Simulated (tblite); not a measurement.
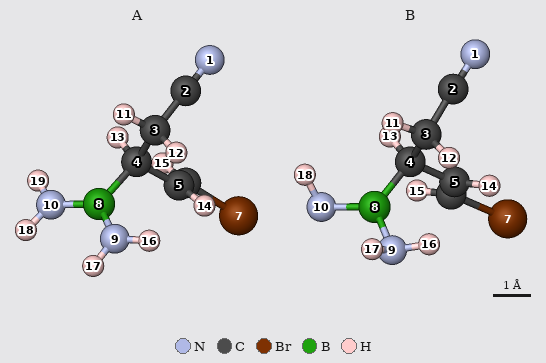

Two geometries of C₅H₉BBrN₃, drawn at one scale. One is the start of a relaxation, the other its converged end. A ball-and-stick model, seen from a free direction.

These are results of GFN2-xTB geometry optimisation, gas phase in tblite, not measurements. 

Question: Which of the two is the end point?

Answer: Structure A is the relaxed one. After 117 geometry steps the energy has fallen by 170.1 kJ/mol. An H atom moves most after the best rigid fit: 1.51 Å. By element the largest moves are H 1.51 Å, N 0.47 Å, C 0.37 Å, Br 0.16 Å, B 0.16 Å. Among the contacts that change: B–N 1.529 → 1.398 Å, H–N 1.049 → 1.004 Å, C–C 1.472 → 1.439 Å, C–H 1.125 → 1.093 Å. Among the angles between lasting bonds that change: B–N–H 106.6° → 123.6°, B–N–H 107.5° → 123.4°, B–N–H 109.0° → 124.0°. Among other motions, groups turn about C–C by about 30°.

The GFN2-xTB geometry optimisation behind this (19 atoms in its input) needed 1.1 s on one thread of Arm Neoverse V1, with a peak memory of 0.18 GiB. The host was shared with other jobs.
